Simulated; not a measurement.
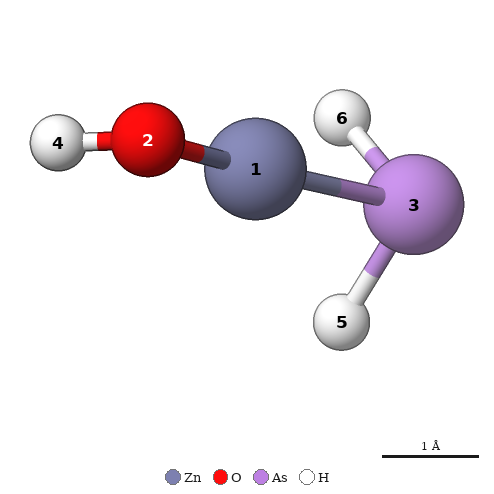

Computed geometry: PBE0-D4/def2-TZVP optimisation.

Give the bond lengths.

```
   bond  length (Å)
 Zn1–O2       1.784
Zn1–As3       2.355
  O2–H4       0.958
 As3–H5       1.526
 As3–H6       1.526
```

The PBE0-D4/def2-TZVP relaxation behind this (6 atoms in its input) needed 8.5 s (wall time) on 8 threads of Arm Neoverse V1. The host was shared, and the program was a development build.
